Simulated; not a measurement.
# LiMg2: one candidate structure, part 2 of 3

Where does LiMg2 go from the start given, ThSi2 type (I4_1/amd, No. 141)?

DFT PBE, scalar-relativistic, plane waves, PAW.

## (3) Rough relaxation on the coarse mesh

File input.yaml:

```yaml
crystal:
  lattice:
    - [-2.0743208478, 2.0743208478, 7.212362308]
    - [2.0743208478, -2.0743208478, 7.212362308]
    - [2.0743208478, 2.0743208478, -7.212362308]
  atoms:
    - { symbol: Li, position: [0.0, 0.0, 0.0] }
    - { symbol: Li, position: [0.75, 0.25, 0.5] }
    - { symbol: Mg, position: [0.4165, 0.4165, 0.0] }
    - { symbol: Mg, position: [0.1665, 0.6665, 0.5] }
    - { symbol: Mg, position: [0.3335, 0.8335, 0.5] }
    - { symbol: Mg, position: [0.5835, 0.5835, 0.0] }
basis:
  ecutwfc: 420
kpoints:
  mp_grid: { grid: [6, 6, 6] }
hamiltonian:
  xc: pbe
scf:
  occupations: { method: gaussian, width: 0.1 }
  lower_state_search: "off"
output:
  forces: true
  stress: true
  eigenvalues: true
relax:
  adjacent_minimum: "off"
  f_tol: 0.04
  max_steps: 70
  cell: { stress_tol: 0.4 }
```

Started as:

```sh
> dft run input.yaml --threads 1 --pin off --max-ram 2560MiB --backend cpu --events-out ev --progress --plain --runs-dir out
```

Standard output:

```text
Warning: RAYON_NUM_THREADS=1 ignored (pool sized by the plan → 1); use --threads N
basis.fft_grid_basis auto: the FFT boxes are laid along the combinations [[1, 0, 1], [0, 1, 1], [0, 0, 1]] of the cell's own vectors, 4.149, 4.149 and 7.786 Å long. The dense box has 30×30×54 points. Along the cell's own vectors, as sized, it would have 54×54×54, 3.24 times as many. Of the 16 symmetry operations that the crystal satisfies within crystal.symmetry.tolerance (time reversal apart; of a slab, those that keep its plane) the dense box along the cell's own vectors carries 16, and the one as laid loses 12 of those. basis.fft_grid_basis: typed keeps the cell's own vectors: state it where this run's energies or levels are differenced outside the engine with another run's, or held beside a run that keeps those vectors.
Engine: dft, aarch64-unknown-linux-gnu
Pseudopotentials: kind: paw
Pseudopotential: Li, paw, valence charge 3, recommended cutoff 420 eV (normal), Li.paw
Pseudopotential: Mg, paw, valence charge 10, recommended cutoff 420 eV (normal), Mg.paw
Functional definition: PBE
  parameter kappa = 0.804
  parameter beta = 0.06672455060314922
  exchange = pbe_x(kappa = kappa, mu = beta*pi^2/3)
  correlation = pbe_c(beta = beta)
Crystal: 6 atoms, lattice volume = 124.134 Å³
Basis set: ecut = 420 eV, 2413 PW (Γ), FFT grids on a1+a3, a2+a3, a3, exchange–correlation on 60×60×108 points (8 copies of the dense FFT grid, shifted against one another)
Bands: 29, of which v1, the nominal top of the filled ones, is band 23 counted from 1 (22 counted from 0)
Symmetry: 16 space group operations
Space group: I41/amd (ITA 141), of the structure as read, at distance tolerance 5.0e-5 Å
k-points: 30 of 216
Non-local potential: Li, projectors of the file, l = 0: 3, l = 1: 2, l = 2: 1
Non-local potential: Mg, projectors of the file, l = 0: 3, l = 1: 2, l = 2: 1
PAW form: soft (Blöchl's): semilocal exchange-correlation on the pseudo side does not see the compensation charge
PAW one-centre angular grid: Li, 110 points (default); XC on 64 Gauss nodes
PAW one-centre angular grid: Mg, 110 points (default); XC on 64 Gauss nodes
Initial density: superposition of atomic densities (neutral atoms: chi_scale 0, normalization atom), corrected by the library's trained network
Initial wavefunctions: pseudopotential atomic-orbital guess
Functional: x = pbe(κ = 0.804, μ = 0.2195149727645171), c = pbe(β = 0.06672455060314922)
SCF iter   1: F=—  HF=-8100.407828 eV  |F-HF|=—  |Δ(HF+E_count)|=         —  Δρ=1.52e-3  dr2=3.76e-3  ethr=1.77e-3  ⟨swp⟩=7.5  Hψ=4279  notcnv=0
preconditioner: auto → Kerker (q_TF=auto, 2.312 Å⁻¹)  [metal: Δε(μ)=0.153 eV  Ē_g=4.929 eV  σ=0.100 eV  W_gap=0.50  n_scr=32 (ndim 8)  ℏωp=10.5 eV  f_vac=0.000  D(μ)=1.34/eV (n_scr^D=2)]
SCF iter   2: F=—  HF=-8100.407470 eV  |F-HF|=—  |Δ(HF+E_count)|=   3.57e-4  Δρ=1.06e-3  dr2=1.87e-3  ethr=8.17e-6  ⟨swp⟩=1.6  Hψ=1198  notcnv=0
SCF iter   3: F=—  HF=-8100.407314 eV  |F-HF|=—  |Δ(HF+E_count)|=   1.56e-4  Δρ=2.29e-4  dr2=6.52e-5  ethr=4.06e-6  ⟨swp⟩=2.1  Hψ=1206  notcnv=0
SCF iter   4: F=—  HF=-8100.407270 eV  |F-HF|=—  |Δ(HF+E_count)|=   4.43e-5  Δρ=9.72e-5  dr2=8.38e-6  ethr=1.42e-7  ⟨swp⟩=2.2  Hψ=1479  notcnv=0
SCF iter   5: F=—  HF=-8100.407268 eV  |F-HF|=—  |Δ(HF+E_count)|=   2.30e-6  Δρ=2.49e-5  dr2=6.10e-7  ethr=1.82e-8  ⟨swp⟩=2.0  Hψ=1527  notcnv=0
SCF iter   6: F=-8100.407268 eV  HF=-8100.407268 eV  |F-HF|=3.44e-8  |Δ(HF+E_count)|=   1.20e-7  Δρ=7.36e-6  dr2=5.09e-8  ethr=2.17e-10  ⟨swp⟩=8.3  Hψ=4049  notcnv=0
SCF 1 converged in 6 iterations: F = -8100.407268 eV  dr2 = 5.09e-8
relax step   1: F+E_penalty+E_count = -8100.40726761 eV  Δ(F+E_penalty+E_count) = +0.000e0 eV  max|allowed force component| = 8.837e-2 eV/Å  Δτ_max = 0.0000 Å  P = +11.868 GPa  Ω = 124.134 Å³  (6 SCF iters, dr2 threshold 1.00e-7 eV, accepted)
[... from here on, the SCF cycles and remarks between the steps are left out ...]
relax step   2: F+E_penalty+E_count = -8101.23505350 eV  Δ(F+E_penalty+E_count) = -8.278e-1 eV  max|allowed force component| = 1.842e-1 eV/Å  Δτ_max = 0.0138 Å  P = +7.766 GPa  Ω = 134.778 Å³  energy of the carried Pulay correction = -1.783e-4 eV  (6 SCF iters, dr2 threshold 6.00e-7 eV, accepted)
relax step   3: F+E_penalty+E_count = -8101.79901574 eV  Δ(F+E_penalty+E_count) = -5.640e-1 eV  max|allowed force component| = 1.004e-1 eV/Å  Δτ_max = 0.0240 Å  P = +4.865 GPa  Ω = 144.689 Å³  energy of the carried Pulay correction = -3.316e-4 eV  (6 SCF iters, dr2 threshold 6.00e-7 eV, accepted)
relax step   4: F+E_penalty+E_count = -8102.18278092 eV  Δ(F+E_penalty+E_count) = -3.838e-1 eV  max|allowed force component| = 1.065e-1 eV/Å  Δτ_max = 0.0216 Å  P = +2.919 GPa  Ω = 152.359 Å³  energy of the carried Pulay correction = -4.428e-4 eV  (6 SCF iters, dr2 threshold 6.00e-7 eV, accepted)
relax step   5: F+E_penalty+E_count = -8102.51272575 eV  Δ(F+E_penalty+E_count) = -3.299e-1 eV  max|allowed force component| = 8.033e-2 eV/Å  Δτ_max = 0.0305 Å  P = +1.861 GPa  Ω = 154.364 Å³  energy of the carried Pulay correction = -4.709e-4 eV  (5 SCF iters, dr2 threshold 6.00e-7 eV, accepted)
relax step   6: F+E_penalty+E_count = -8102.82857283 eV  Δ(F+E_penalty+E_count) = -3.158e-1 eV  max|allowed force component| = 4.924e-2 eV/Å  Δτ_max = 0.0311 Å  P = +1.116 GPa  Ω = 152.919 Å³  energy of the carried Pulay correction = -4.507e-4 eV  (6 SCF iters, dr2 threshold 6.00e-7 eV, accepted)
relax step   7: F+E_penalty+E_count = -8103.08059591 eV  Δ(F+E_penalty+E_count) = -2.520e-1 eV  max|allowed force component| = 4.360e-2 eV/Å  Δτ_max = 0.0281 Å  P = +0.189 GPa  Ω = 151.053 Å³  energy of the carried Pulay correction = -4.243e-4 eV  (6 SCF iters, dr2 threshold 6.00e-7 eV, accepted)
relax step   8: F+E_penalty+E_count = -8103.31799235 eV  Δ(F+E_penalty+E_count) = -2.374e-1 eV  max|allowed force component| = 8.044e-3 eV/Å  Δτ_max = 0.0195 Å  P = -0.499 GPa  Ω = 145.977 Å³  energy of the carried Pulay correction = -3.507e-4 eV  (6 SCF iters, dr2 threshold 6.00e-7 eV, accepted)
relax step   9: F+E_penalty+E_count = -8103.44288787 eV  Δ(F+E_penalty+E_count) = -1.249e-1 eV  max|allowed force component| = 1.182e-1 eV/Å  Δτ_max = 0.0253 Å  P = -0.511 GPa  Ω = 136.803 Å³  energy of the carried Pulay correction = -2.105e-4 eV  (6 SCF iters, dr2 threshold 6.00e-7 eV, accepted)
relax step  10: F+E_penalty+E_count = -8103.44372191 eV  Δ(F+E_penalty+E_count) = -8.340e-4 eV  max|allowed force component| = 1.421e-1 eV/Å  Δτ_max = 0.0015 Å  P = -0.292 GPa  Ω = 136.030 Å³  energy of the carried Pulay correction = -1.983e-4 eV  (4 SCF iters, dr2 threshold 6.00e-7 eV, accepted)
relax step  11: F+E_penalty+E_count = -8103.44920023 eV  Δ(F+E_penalty+E_count) = -5.478e-3 eV  max|allowed force component| = 7.995e-3 eV/Å  Δτ_max = 0.0105 Å  P = +0.112 GPa  Ω = 134.358 Å³  energy of the carried Pulay correction = -1.715e-4 eV  (4 SCF iters, dr2 threshold 6.00e-7 eV, accepted)
relax step  12: F+E_penalty+E_count = -8103.65549159 eV  Δ(F+E_penalty+E_count) = -2.063e-1 eV  max|allowed force component| = 1.394e-2 eV/Å  Δτ_max = 0.0000 Å  P = +1.726 GPa  Ω = 134.358 Å³  stress off target by 4.78e0 GPa  SCF on the basis re-selected at this cell (its energy is not comparable with the rows above)  (7 SCF iters)
relax step  13: F+E_penalty+E_count = -8103.76146383 eV  Δ(F+E_penalty+E_count) = -1.060e-1 eV  max|allowed force component| = 2.350e-3 eV/Å  Δτ_max = 0.0030 Å  P = +0.655 GPa  Ω = 138.006 Å³  energy of the carried Pulay correction = -6.504e-5 eV  (5 SCF iters, dr2 threshold 6.00e-7 eV, accepted)
relax step  14: F+E_penalty+E_count = -8103.83990018 eV  Δ(F+E_penalty+E_count) = -7.844e-2 eV  max|allowed force component| = 5.553e-3 eV/Å  Δτ_max = 0.0019 Å  P = +0.163 GPa  Ω = 138.877 Å³  energy of the carried Pulay correction = -7.946e-5 eV  (5 SCF iters, dr2 threshold 6.00e-7 eV, accepted)
relax step  15: F+E_penalty+E_count = -8103.91000310 eV  Δ(F+E_penalty+E_count) = -7.010e-2 eV  max|allowed force component| = 5.924e-2 eV/Å  Δτ_max = 0.0008 Å  P = +0.362 GPa  Ω = 135.894 Å³  energy of the carried Pulay correction = -6.554e-6 eV  (5 SCF iters, dr2 threshold 6.00e-7 eV, accepted)
relax step  16: F+E_penalty+E_count = -8103.98146178 eV  Δ(F+E_penalty+E_count) = -7.146e-2 eV  max|allowed force component| = 1.423e-2 eV/Å  Δτ_max = 0.0090 Å  P = +0.454 GPa  Ω = 133.608 Å³  energy of the carried Pulay correction = +3.901e-5 eV  (5 SCF iters, dr2 threshold 6.00e-7 eV, accepted)
relax step  17: F+E_penalty+E_count = -8104.02118355 eV  Δ(F+E_penalty+E_count) = -3.972e-2 eV  max|allowed force component| = 9.244e-3 eV/Å  Δτ_max = 0.0059 Å  P = +0.541 GPa  Ω = 131.955 Å³  energy of the carried Pulay correction = +6.867e-5 eV  (5 SCF iters, dr2 threshold 6.00e-7 eV, accepted)
relax step  18: F+E_penalty+E_count = -8104.05573549 eV  Δ(F+E_penalty+E_count) = -3.455e-2 eV  max|allowed force component| = 7.688e-2 eV/Å  Δτ_max = 0.0012 Å  P = -0.014 GPa  Ω = 134.036 Å³  energy of the carried Pulay correction = +4.634e-5 eV  (5 SCF iters, dr2 threshold 6.00e-7 eV, accepted)
relax step  19: F+E_penalty+E_count = -8104.10896456 eV  Δ(F+E_penalty+E_count) = -5.323e-2 eV  max|allowed force component| = 2.229e-1 eV/Å  Δτ_max = 0.0484 Å  P = +0.847 GPa  Ω = 129.286 Å³  energy of the carried Pulay correction = +1.121e-4 eV  (5 SCF iters, dr2 threshold 6.00e-7 eV, accepted)
relax step  20: F+E_penalty+E_count = -8104.13735520 eV  Δ(F+E_penalty+E_count) = -2.839e-2 eV  max|allowed force component| = 3.175e-1 eV/Å  Δτ_max = 0.0544 Å  P = +0.509 GPa  Ω = 129.490 Å³  energy of the carried Pulay correction = +1.171e-4 eV  (6 SCF iters, dr2 threshold 6.00e-7 eV, accepted)
relax step  21: F+E_penalty+E_count = -8104.20778585 eV  Δ(F+E_penalty+E_count) = -7.043e-2 eV  max|allowed force component| = 8.200e-2 eV/Å  Δτ_max = 0.0438 Å  P = +0.855 GPa  Ω = 126.858 Å³  energy of the carried Pulay correction = +1.464e-4 eV  (5 SCF iters, dr2 threshold 6.00e-7 eV, accepted)
relax step  22: F+E_penalty+E_count = -8104.18048882 eV  Δ(F+E_penalty+E_count) = +2.730e-2 eV  max|allowed force component| = 2.443e-1 eV/Å  Δτ_max = 0.0287 Å  P = +0.310 GPa  Ω = 130.477 Å³  energy of the carried Pulay correction = +1.099e-4 eV  (6 SCF iters, dr2 threshold 6.00e-7 eV, rejected (line search))
relax step  23: F+E_penalty+E_count = -8104.22003441 eV  Δ(F+E_penalty+E_count) = -1.225e-2 eV  max|allowed force component| = 1.249e-2 eV/Å  Δτ_max = 0.0124 Å  P = +0.117 GPa  Ω = 129.788 Å³  energy of the carried Pulay correction = +1.229e-4 eV  (7 SCF iters, accepted)
relax step  24: F+E_penalty+E_count = -8104.30517238 eV  Δ(F+E_penalty+E_count) = -8.514e-2 eV  max|allowed force component| = 1.339e-2 eV/Å  Δτ_max = 0.0000 Å  P = +0.900 GPa  Ω = 129.788 Å³  stress off target by 2.20e0 GPa  SCF on the basis re-selected at this cell (its energy is not comparable with the rows above)  (6 SCF iters)
relax step  25: F+E_penalty+E_count = -8104.32500085 eV  Δ(F+E_penalty+E_count) = -1.983e-2 eV  max|allowed force component| = 2.975e-3 eV/Å  Δτ_max = 0.0028 Å  P = +0.590 GPa  Ω = 131.275 Å³  energy of the carried Pulay correction = -2.470e-5 eV  (5 SCF iters, dr2 threshold 6.00e-7 eV, accepted)
relax step  26: F+E_penalty+E_count = -8104.34535419 eV  Δ(F+E_penalty+E_count) = -2.035e-2 eV  max|allowed force component| = 1.348e-2 eV/Å  Δτ_max = 0.0076 Å  P = +0.191 GPa  Ω = 133.385 Å³  energy of the carried Pulay correction = -5.956e-5 eV  (5 SCF iters, dr2 threshold 6.00e-7 eV, accepted)
relax step  27: F+E_penalty+E_count = -8104.36518880 eV  Δ(F+E_penalty+E_count) = -1.983e-2 eV  max|allowed force component| = 1.711e-2 eV/Å  Δτ_max = 0.0144 Å  P = +0.106 GPa  Ω = 134.132 Å³  energy of the carried Pulay correction = -7.590e-5 eV  (6 SCF iters, dr2 threshold 6.00e-7 eV, accepted)
relax step  28: F+E_penalty+E_count = -8104.36543152 eV  Δ(F+E_penalty+E_count) = -2.427e-4 eV  max|allowed force component| = 5.516e-3 eV/Å  Δτ_max = 0.0111 Å  P = +0.034 GPa  Ω = 134.813 Å³  energy of the carried Pulay correction = -8.910e-5 eV  (7 SCF iters, accepted)
relax step  29: F+E_penalty+E_count = -8104.36562101 eV  Δ(F+E_penalty+E_count) = -1.895e-4 eV  max|allowed force component| = 5.508e-3 eV/Å  Δτ_max = 0.0000 Å  P = +0.038 GPa  Ω = 134.813 Å³  stress off target by 2.39e-1 GPa  SCF on the basis re-selected at this cell (its energy is not comparable with the rows above)  (4 SCF iters)
basis re-selected at this cell: Δ(F+E_penalty+E_count) = -1.895e-4 eV, ΔP = +0.004 GPa vs the last step (what re-selecting the basis moved, of the pressure what is left beyond the Pulay correction that the steps carried, after the strain that the cell walked since its last selection, with what the two solves' SCF thresholds leave and, on support functions, any second-order correction that the steps lacked; it is no measure of the basis error at this ecutwfc). The dense FFT grid was sized anew with the basis: this SCF ran on 24×24×100 points, the steps before it on 24×24×90, so part of this shift can come from that change (see relax.cell in the input reference). This SCF's stress stands 2.39e-1 GPa from its target on what of the cell is left free (relax.cell.stress_tol is 4.00e-1 GPa) and its largest allowed force component is 5.51e-3 eV/Å (relax.f_tol is 4.00e-2 eV/Å): within both
SCF converged after 4 iterations
Free energy (F): -8104.365621 eV
Harris-Foulkes:  -8104.365621 eV  (|F-HF|=1.61e-9)
Internal energy: -8104.354502 eV  (E = F + TS)
E sigma→0 (E₀):  -8104.360061 eV
Entropy (-TS):   -0.011119 eV (-1.853 meV/atom)
Fermi energy:    3.967188 eV
--- Per-component energies (eV) ---
  E_band       = -1658.043896
  E_kinetic    = 340.874523
  E_local      = -7247.310964  (includes V_loc(G=0)·N_el)
  E_nonlocal   = 317.102220
  E_hartree    = 2621.177233
  E_xc         = -133.218776
  E_vxc        = -171.787339  (∫ρ·V_xc dr)
  E_paw        = -1212.538956  (= ΣΔE_a)
  E_vpaw       = -139.275761  (= ΣTr[D̂ρ^β])
  E_aug_tail   = 0.000011  (compensation charges beyond the density's cutoff)
  E_ewald      = -2790.439793
  E_smearing   = -0.011119  (= −TS)
  E_closure    = -0.000000  (closes the sum)
  Σ components = -8104.365621   (vs F -8104.365621, Δ=0.00e0)
--- Forces (eV/Å), atoms counted from 1 ---
  atom   1  Li     0.00000000     0.00000000     0.00000000
  atom   2  Li     0.00000000    -0.00000000     0.00000000
  atom   3  Mg    -0.00000000     0.00000000     0.00550787
  atom   4  Mg     0.00000000    -0.00000000     0.00550787
  atom   5  Mg     0.00000000     0.00000000    -0.00550787
  atom   6  Mg    -0.00000000    -0.00000000    -0.00550787
  max |Σ_I F_I| component: 4.34e-19 eV/Å
--- Stress (GPa, compression-positive) ---
        0.176561       0.000000       0.000000
        0.000000       0.176561      -0.000000
        0.000000       0.000000      -0.239268
  P = ⅓ Tr σ = 0.0380 GPa (0.380 kbar)
--- Band table (eV; the first three rows and the last of 30) ---
  k-point 0: bands = ["-71.9836", "-71.9836", "-71.9822", "-71.9822", "-42.3039", "-42.3039", "-38.7425", "-38.7424", "-38.7310", "-38.7310", "-38.7294", "-38.7294", "-38.7267", "-38.7266", "-38.7242", "-38.7242", "-38.7205", "-38.7205", "-2.0017", "-1.7128", "-0.7174", "0.3220", "1.6540", "3.6888", "5.2546", "8.6743", "9.5773", "12.1493", "12.2184"]
[... 3 lines left out ...]
--- Relaxed structure (26 steps of the walk, 25 accepted, 3 SCFs on fresh bases) ---
  F+E_penalty+E_count = -8104.36562101 eV   max|allowed force component| = 5.508e-3 eV/Å   (the final SCF, on the basis selected at the relaxed cell)
  cell:  # Å, volume = 134.8134 Å³
    - [-1.5361569745726054, 1.5361569745726051, 14.28242713751451]
    - [1.5361569745726054, -1.5361569745726051, 14.28242713751451]
    - [1.5361569745726054, 1.5361569745726051, -14.28242713751451]
  atoms:
    - { symbol: Li, position: [8.493392335197007e-19, 8.49339233519701e-19, 3.3371168883849107e-34] }
    - { symbol: Li, position: [0.75, 0.24999999999999994, 0.5] }
    - { symbol: Mg, position: [0.42252444912287257, 0.42252444912287257, 1.1804966283961898e-34] }
    - { symbol: Mg, position: [0.1725244491228727, 0.6725244491228727, 0.5] }
    - { symbol: Mg, position: [0.3274755508771273, 0.8274755508771273, 0.5] }
    - { symbol: Mg, position: [0.5774755508771273, 0.5774755508771273, -4.861667090684149e-34] }
```

Run time: 2.8 min. Hardware: 1 thread of Arm Neoverse V2, shared host; peak memory 0.4 GiB.

The steps of the relaxation:

```
step  E - E(step 1) (eV/cell)  largest force component (eV/Å)  pressure (GPa)  volume (Å³)
   1                   0.0000                          0.0884           11.87       124.13
   2                  -0.8278                          0.1842            7.77       134.78
   3                  -1.3917                          0.1004            4.86       144.69
   4                  -1.7755                          0.1066            2.92       152.36
   5                  -2.1055                          0.0803            1.86       154.36
   6                  -2.4213                          0.0492            1.12       152.92
   7                  -2.6733                          0.0436            0.19       151.05
   8                  -2.9107                          0.0080           -0.50       145.98
   9                  -3.0356                          0.1182           -0.51       136.80
  10                  -3.0365                          0.1421           -0.29       136.03
  11                  -3.0419                          0.0080            0.11       134.36
  12                  -3.2482                          0.0139            1.73       134.36
  13                  -3.3542                          0.0024            0.65       138.01
  14                  -3.4326                          0.0056            0.16       138.88
  15                  -3.5027                          0.0592            0.36       135.89
  16                  -3.5742                          0.0142            0.45       133.61
  17                  -3.6139                          0.0092            0.54       131.96
  18                  -3.6485                          0.0769           -0.01       134.04
  19                  -3.7017                          0.2229            0.85       129.29
  20                  -3.7301                          0.3175            0.51       129.49
  21                  -3.8005                          0.0820            0.85       126.86
  22                  -3.7732                          0.2443            0.31       130.48
  23                  -3.8128                          0.0125            0.12       129.79
  24                  -3.8979                          0.0134            0.90       129.79
  25                  -3.9177                          0.0030            0.59       131.28
  26                  -3.9381                          0.0135            0.19       133.39
  27                  -3.9579                          0.0171            0.11       134.13
  28                  -3.9582                          0.0055            0.03       134.81
  29                  -3.9584                          0.0055            0.04       134.81
```

Step 1 is the start. Steps 12, 24, 29 each repeat the geometry before them on a plane-wave basis chosen anew, so the energy can jump there without any move. Step 22 was tried and not accepted.

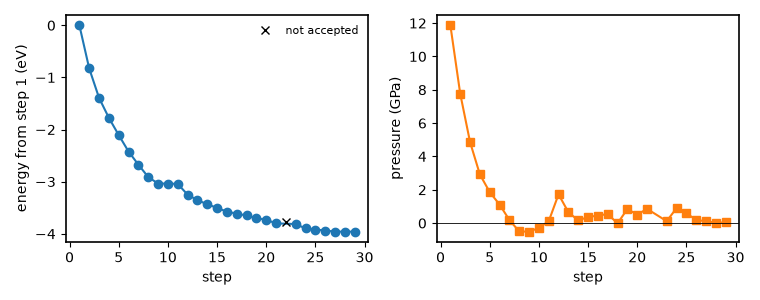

Energy and pressure along the relaxation.

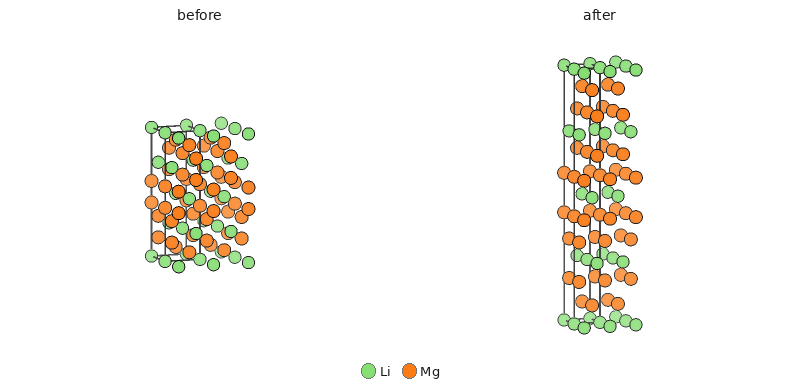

The structure before (left) and after (right) the relaxation, drawn at the same scale.

Lengths and angles in the start's conventional setting:

|  | before | after | change |
| --- | --- | --- | --- |
| a (Å) | 4.149 | 3.072 | -25.9 % |
| b (Å) | 4.149 | 3.072 | -25.9 % |
| c (Å) | 14.425 | 28.565 | +98.0 % |
| volume (Å³/atom) | 20.69 | 22.47 | +8.6 % |
| shortest distance (Å) | 2.395 | 3.072 | +28.3 % |
| space group (0.01 Å) | I4_1/amd | I4_1/amd | same |

The run keeps the 16 symmetry operations of the start, so it could not have lowered the symmetry.

(Continued in part 3 of 3.)
